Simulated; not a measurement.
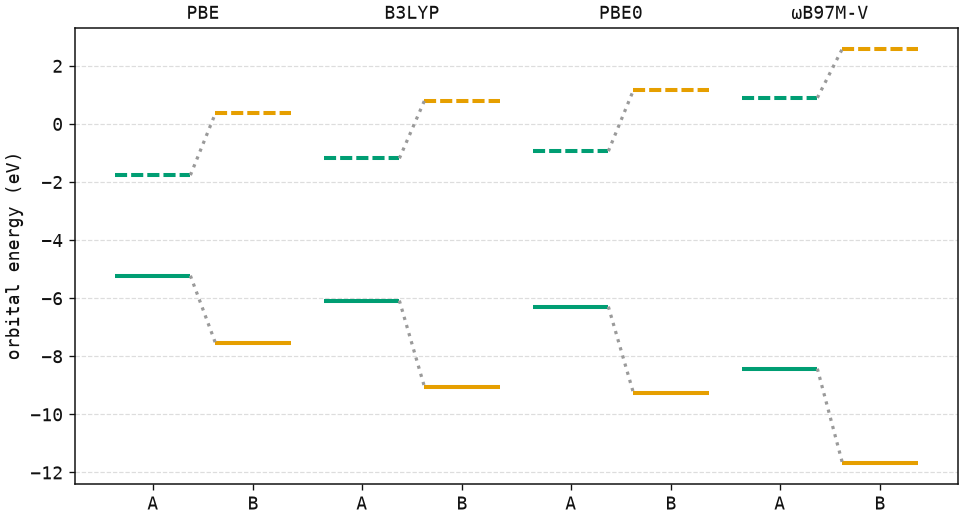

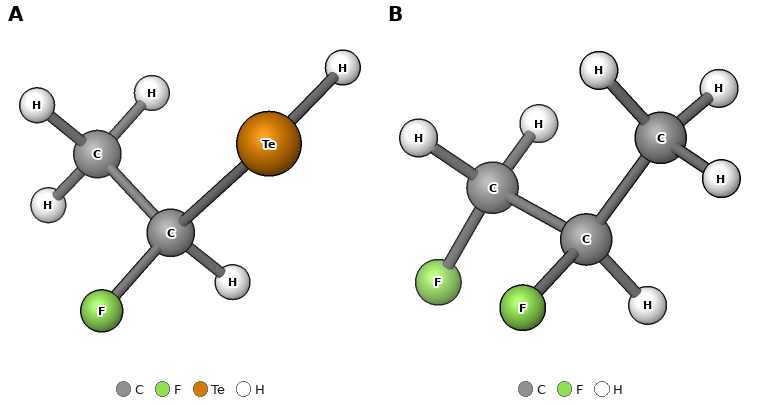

One change: A, C₂H₅FTe (SMILES C[C@H](F)[TeH]), becomes B, C₃H₆F₂ (SMILES C[C@@H](F)CF). TeH on C is replaced by CH₂F (bound through C). HOMO (solid) and LUMO (dashed) computed in def2-TZVPP at PBE0-D4/def2-TZVP geometries, both minima by their frequencies, gas phase. Empty levels above zero depend strongly on the basis.

**What does the change do to HOMO and LUMO?**

PBE: the HOMO falls by 2.32 eV, the LUMO rises by 2.14 eV, and the separation goes from 3.46 to 7.92 eV. B3LYP: the HOMO falls by 2.97 eV, the LUMO rises by 1.99 eV, and the separation goes from 4.90 to 9.86 eV. PBE0: the HOMO falls by 2.97 eV, the LUMO rises by 2.10 eV, and the separation goes from 5.35 to 10.43 eV. ωB97M-V: the HOMO falls by 3.25 eV, the LUMO rises by 1.69 eV, and the separation goes from 9.33 to 14.27 eV.

**Do the functionals agree on the effect?**

They agree on the direction for both levels; the HOMO shift lies between −3.25 and −2.32 eV and the LUMO shift between 1.69 and 2.14 eV, while the separations themselves differ by up to 6.3 eV between functionals.

Note: core potentials past krypton; spin-orbit coupling is left out, and with Te it can shift these values; one conformer of each flexible molecule.
